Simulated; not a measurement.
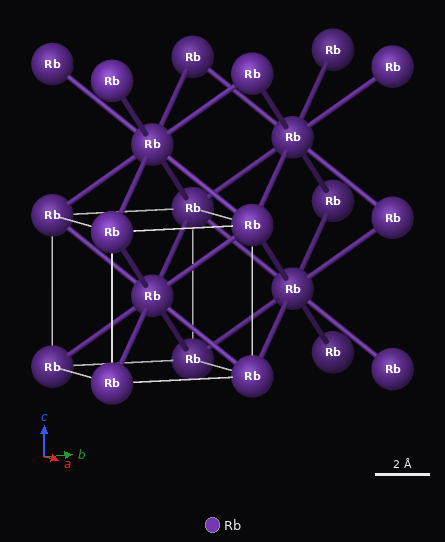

**Figure 1.** The input geometry (ball-and-stick view of the cell 2 times as large as that of the calculation, set on its symmetry axes, repeated 1 × 2 × 2, seen slightly off an axis). An atom can appear more than once, as a periodic image. Near neighbours in the periodic cell (some may lie outside the picture): Rb has 8 Rb at 4.91 Å.

**Run report: Rb, single-point calculation**

System: Rb (1 atom in the cell).
Method: DFT, PBE, all-electron PAW with datasets made for the crystal, scalar-relativistic, no spin polarisation.

It belongs to a series of runs on one base structure; here: volume scaled by 1, crystal datasets.

### What the program printed
```
hamiltonian.pseudopotentials.datasets: crystal makes datasets for this crystal and solves the spheres of its atoms anew in each pass: cutoff 180.0 eV, the density's 720.0 eV; recipe 928ab12ecea5.33, for an error of 0.50 meV an atom under PBE, 0.5 meV for the cell; an energy difference from a run of another recipe may be off by several times the error for the cell, under r2SCAN by more, where some 0.1 meV an atom stays at smaller errors; Rb in spheres of 1.376 Å, 9 of its electrons in bands
Engine: dft, aarch64-unknown-linux-gnu
Pseudopotentials: kind: all_electron
Pseudopotential: Rb, paw, valence charge 9, recommended cutoff 180 eV (normal), crystal/all_electron/pbe/scalar/gaussian/Rb, Koelling and Harmon's equation, gaussian nucleus
Functional definition: PBE
  parameter kappa = 0.804
  parameter beta = 0.06672455060314922
  exchange = pbe_x(kappa = kappa, mu = beta*pi^2/3)
  correlation = pbe_c(beta = beta)
Crystal: 1 atoms, lattice volume = 91.229 Å³
Basis set: ecut = 180 eV, 531 PW (Γ), exchange–correlation on 48×48×48 points (8 copies of the dense FFT grid, shifted against one another)
Bands: 9, of which v1, the nominal top of the filled ones, is band 5 counted from 1 (4 counted from 0)
Symmetry: 48 space group operations
Space group: Im-3m (ITA 229), of the structure as read, at distance tolerance 4.5e-5 Å
k-points: 47 of 1000
Non-local potential: Rb, projectors of the file, l = 0: 2, l = 1: 2, l = 2: 2
PAW form: soft (Blöchl's): semilocal exchange-correlation on the pseudo side does not see the compensation charge
PAW one-centre angular grid: Rb, 110 points (default); XC on its mesh's 1897 points in the sphere
Initial density: superposition of atomic densities (neutral atoms: chi_scale 0, normalization atom)
Initial wavefunctions: pseudopotential atomic-orbital guess
Functional: x = pbe(κ = 0.804, μ = 0.2195149727645171), c = pbe(β = 0.06672455060314922)
iter 1 solved again at ethr=2.34e-4 eV; its pass at ethr=1.00e-1 eV (dr2=2.10e-2 eV) is discarded
SCF iter   1: F=—  HF=-81122.631336 eV  |F-HF|=—  |Δ(HF+E_count)|=         —  Δρ=3.02e-3  dr2=2.14e-2  ethr=2.34e-4  ⟨swp⟩=7.5  Hψ=3389  notcnv=0
preconditioner: auto → Kerker (q_TF=auto, 1.855 Å⁻¹)  [metal: Δε(μ)=0.085 eV  Ē_g=3.594 eV  σ=0.100 eV  W_gap=0.20  n_scr=12 (ndim 8)  ℏωp=3.9 eV  f_vac=0.000  D(μ)=1.00/eV (n_scr^D=0)]
SCF iter   2: F=—  HF=-81122.628132 eV  |F-HF|=—  |Δ(HF+E_count)|=   3.20e-3  Δρ=1.76e-3  dr2=9.77e-3  ethr=2.34e-4  ⟨swp⟩=2.0  Hψ=656  notcnv=0
SCF iter   3: F=—  HF=-81122.627168 eV  |F-HF|=—  |Δ(HF+E_count)|=   9.64e-4  Δρ=1.23e-3  dr2=4.98e-3  ethr=1.09e-4  ⟨swp⟩=2.0  Hψ=665  notcnv=0
SCF iter   4: F=—  HF=-81122.627161 eV  |F-HF|=—  |Δ(HF+E_count)|=   7.05e-6  Δρ=5.44e-4  dr2=6.02e-4  ethr=5.54e-5  ⟨swp⟩=2.9  Hψ=1173  notcnv=0
iter 5 solved again at ethr=2.17e-7 eV; its pass at ethr=6.69e-6 eV (dr2=1.95e-5 eV) is discarded
SCF iter   5: F=—  HF=-81122.627293 eV  |F-HF|=—  |Δ(HF+E_count)|=   1.31e-4  Δρ=1.36e-4  dr2=1.85e-5  ethr=2.17e-7  ⟨swp⟩=3.3  Hψ=1408  notcnv=0
SCF iter   6: F=—  HF=-81122.627301 eV  |F-HF|=—  |Δ(HF+E_count)|=   7.92e-6  Δρ=3.56e-5  dr2=1.67e-6  ethr=2.06e-7  ⟨swp⟩=2.1  Hψ=663  notcnv=0
SCF iter   7: F=—  HF=-81122.627303 eV  |F-HF|=—  |Δ(HF+E_count)|=   2.04e-6  Δρ=6.76e-6  dr2=7.47e-8  ethr=1.85e-8  ⟨swp⟩=2.9  Hψ=706  notcnv=0
SCF iter   8: F=-81122.627303 eV  HF=-81122.627303 eV  |F-HF|=3.59e-9  |Δ(HF+E_count)|=   1.20e-7  Δρ=1.63e-6  dr2=3.07e-9  ethr=8.30e-10  ⟨swp⟩=3.3  Hψ=823  notcnv=0
SCF 1 converged in 8 iterations: F = -81122.627303 eV  dr2 = 3.07e-9
  Residual-converged pass: ⟨swp⟩=3.5  Hψ=804  notcnv=0  max |occ|·‖R‖ = 3.7e-6 eV (tolerance 3.7e-6 eV)  dr2=3.08e-9  dr2_onsite=6.35e-10  max |Δocc| = 2.7e-8
  greatest PAW one-centre occupation: 0.972 electrons in one spin orbital (limit 2), on the Rb atom at site 0 (counted from 0), in its partial waves of l = 0
```

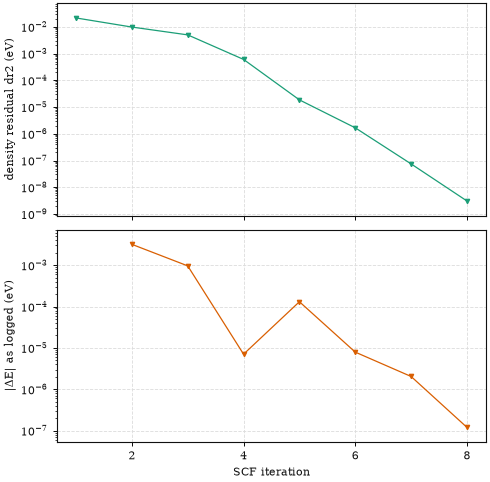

**Figure 2.** Convergence of the self-consistent field: density residual dr2 and size of the energy change against the SCF iteration. The residual falls at every step.

```
SCF converged after 8 iterations
Free energy (F): -81122.627303 eV
Harris-Foulkes:  -81122.627303 eV  (|F-HF|=3.59e-9)
Internal energy: -81122.595515 eV  (E = F + TS)
E sigma→0 (E₀):  -81122.611409 eV
Entropy (-TS):   -0.031788 eV (-31.788 meV/atom)
Past the cutoff: the bands carry plane waves up to 1.75 times it, of which those up to 1.5 times it add -0.000439 eV an atom, each by itself; the spheres take 0.000509 eV an atom off the energy for waves past 1.75 times it
By the cutoff:   a pressure is off by up to 0.005 GPa (1.2 times the spheres' own share and the shells' term, over an atom's volume, and 0.004 GPa: a bound that held against runs at twice the plane waves)
Past the cutoffs: a stress includes 0.0008 GPa for waves and charges beyond them, in addition to the slope of what the spheres take
In the spheres:  the bands' charges fall short by 1.4e-6 e at most (sound up to 1e-3)
Fermi energy:    2.521607 eV
--- Per-component energies (eV) ---
  E_band       = -113.680196
  E_kinetic    = 135.321076
  E_local      = -524.138809  (includes V_loc(G=0)·N_el)
  E_nonlocal   = 45.085787
  E_hartree    = 218.131603
  E_xc         = -78.089412
  E_vxc        = -100.838219  (∫ρ·V_xc dr)
  E_paw        = -81398.057049  (= ΣΔE_a)
  E_vpaw       = -958.718450  (= ΣTr[D̂ρ^β])
  E_ewald      = -374.193095
  E_smearing   = -0.031788  (= −TS)
  E_closure    = 853.344384  (closes the sum)
  Σ components = -81122.627303   (vs F -81122.627303, Δ=0.00e0)
  The terms above E_closure are by the made datasets' own strengths, without shells solved beside the bands.
--- Forces (eV/Å), atoms counted from 1 ---
  atom   1  Rb     0.00000000    -0.00000000    -0.00000000
  max |Σ_I F_I| component: 3.85e-33 eV/Å
--- Stress (GPa, compression-positive) ---
        0.004621      -0.000000       0.000000
       -0.000000       0.004621      -0.000000
        0.000000       0.000000       0.004621
  P = ⅓ Tr σ = 0.0046 GPa (0.046 kbar)
--- Band table (eV; the first three rows and the last of 47) ---
  k-point 0: bands = ["-26.3757", "-10.4182", "-10.4182", "-10.4182", "0.5582", "6.2023", "6.2023"]
  k-point 1: bands = ["-26.3753", "-10.4275", "-10.4213", "-10.4182", "0.6759", "6.0098", "6.0400"]
  k-point 2: bands = ["-26.3743", "-10.4515", "-10.4292", "-10.4182", "1.0184", "5.3682", "5.7057"]
  k-point 46: bands = ["-26.3683", "-10.4863", "-10.4863", "-10.4863", "3.7861", "3.7861", "5.7679"]
```

This output came from the following input.

### Input file
```yaml
crystal:
  lattice:
    - [-2.8359004032, 2.8359004032, 2.8359004032]
    - [2.8359004032, -2.8359004032, 2.8359004032]
    - [2.8359004032, 2.8359004032, -2.8359004032]
  atoms:
    - { symbol: Rb, position: [0.0, 0.0, 0.0] }
kpoints:
  mp_grid: { grid: [10, 10, 10] }
scf:
  occupations: { method: fermi_dirac, width: 0.1 }
hamiltonian:
  xc: pbe
  pseudopotentials: { kind: all_electron, datasets: crystal }
output:
  forces: true
  stress: true
  eigenvalues: true
```

Launched with:
```bash
dft run input.yaml --threads 1 --pin off --max-ram 2048MiB --backend cpu --events-out ev --progress --plain --runs-dir out
```

### Summary

| quantity | value |
| --- | --- |
| outcome | converged |
| space group (tolerance 0.01 Å) | Im-3m (229) |
| electrons in bands (core shells apart) | 9 |
| free energy | −81122.6273 eV |
| Fermi energy | 2.522 eV |
| pressure | 0.00 GPa |
| largest force (length of the vector) | under 0.001 eV/Å |
| hardware | 1 thread of Arm Neoverse V1, 112 GiB of memory available, shared host |
| wall time | 4.1 s |
| peak memory | 0.3 GiB |
